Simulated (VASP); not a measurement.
# GaS bilayer: electron bands

GaS bilayer, a = 3.603 Å in the plane. These bands were computed with PBE in VASP (a plane-wave cutoff of 350 eV and 12 × 12 × 1 k-points). Dots are the computed points. Zero is the top of the valence band.

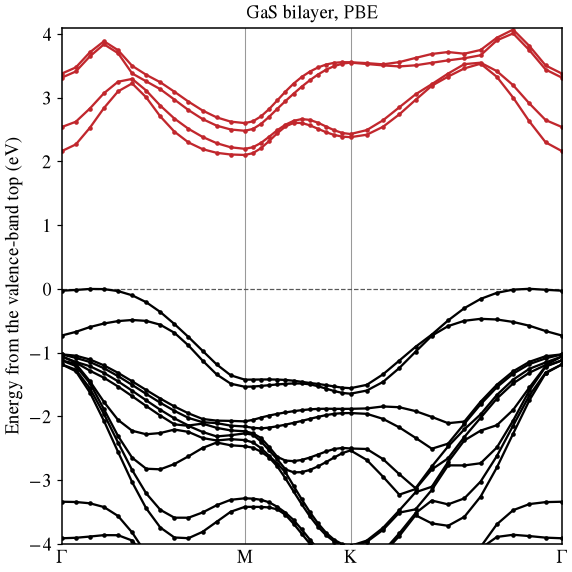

On the lines shown, the highest filled state is between Γ and K (about 15 % of the way from Γ), the lowest empty one at M. The gap between them is 2.10 eV and indirect; the smallest vertical gap is 2.19 eV, at Γ. Another maximum, between Γ and M (about 15 % of the way from Γ), lies only 2 meV lower. Gaps from PBE tend to fall short of measured ones, often by a third or more.

| point | highest filled (eV) | lowest empty (eV) | difference (eV) |
| --- | --- | --- | --- |
| Γ | −0.03 | 2.16 | 2.19 |
| M | −1.43 | 2.10 | 3.53 |
| K | −1.56 | 2.38 | 3.94 |

Cost of the run (VASP, SCF and bands, PBE+D3(BJ), GaS, 8 atoms, k-mesh 12×12×1, cutoff 350 eV): 62 s of wall time on 4 MPI ranks of AMD EPYC 7R43 (Zen 3), shared host.
